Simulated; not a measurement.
# SiSe2 monolayer (2H): energy less the reference against strain, fitted and tested on a withheld row

System: SiSe2 monolayer (2H), 1 Si and 2 Se in the cell. From the study “SiSe2 monolayer (2H): modes against biaxial strain in the plane of the sheet”.

Method: DFT PBE, scalar-relativistic, plane waves, PAW; PAW set soft_1. Settings shared by all rows: cutoff 420 eV. The starting cell was built on a prototype and not taken from a measurement. Only the zone centre was solved, so an instability at another wavevector cannot show here.

Energies are extrapolated to zero smearing, and E0 is that at rest; imaginary frequencies occur in the series; the cell is clamped and the atoms are relaxed; all runs use 15×15×1 k points and Methfessel-Paxton smearing of 0.2 eV.

Results; the value marked ? is withheld:

```
strain (%)  energy less the reference (meV/atom)
        -3                                 20.62
        -2                                     ?
        -1                                  2.44
         0                                  0.00
         1                                  2.30
         2                                  9.21
         3                                 20.48
         4                                 35.93
         5                                 55.39
```

Q: Choose a law, fit it, and give the withheld energy less the reference (strain = -2 %).

**Law.** Counted from rest, the energy starts with the square of the strain, and a cubic term holds the first anharmonic part. In symbols, E = c2 x² + c3 x³, x in %, with energy less the reference in meV/atom.

**Fit.** Least squares on 7 rows gives c2 = 2.2766 and c3 = -0.010613.

```csv
strain (%),computed,fit,computed − fit
-3,20.62,20.776,-0.156
-1,2.44,2.287,0.153
1,2.30,2.266,0.034
2,9.21,9.021,0.189
3,20.48,20.203,0.277
4,35.93,35.746,0.184
5,55.39,55.588,-0.198
```

The cubic term is negative, so stretching costs less than compression of the same size.

**Prediction.** At strain = -2 % the law predicts 9.191 meV/atom. The computed value is 9.47 meV/atom, 0.279 above the prediction. The row lies between fitted rows, so this is an interpolation. The miss is 1.5 times the rms residual of the fit, 0.183.

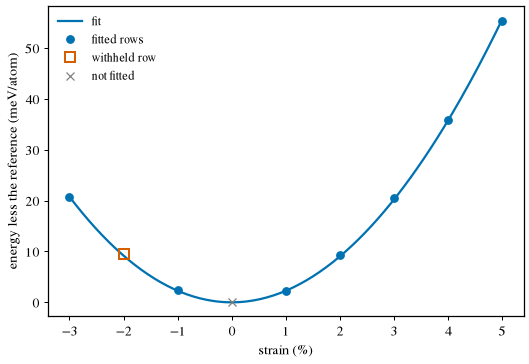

The rows, the fitted law and the withheld row.

Measured cost of this study's runs, whether or not they are used above (PBE, SiSe2, 3 atoms, cutoff 420 eV), all on 4 threads of Arm Neoverse V1, shared host:

| run | k-mesh | runs | wall time |
| --- | --- | --- | --- |
| cell relaxation | 6×6×1 | 1 | 10 s |
| cell relaxation | 15×15×1 | 2 | 21 to 27 s each |
| DFPT phonons | 15×15×1 | 9 | 79 s to 1.8 min each |
| relaxation of atoms | 15×15×1 | 8 | 15 to 19 s each |

[Logs are printed without paths, hosts, clocks, repeated set-up lines and the standing remarks that a program may print on its own settings, such as how far it seeks lower states.]

[Hosts, paths, dates, database ids (printed as entryN), source tags and the programs' standing remarks are cut or masked in the printed files.]
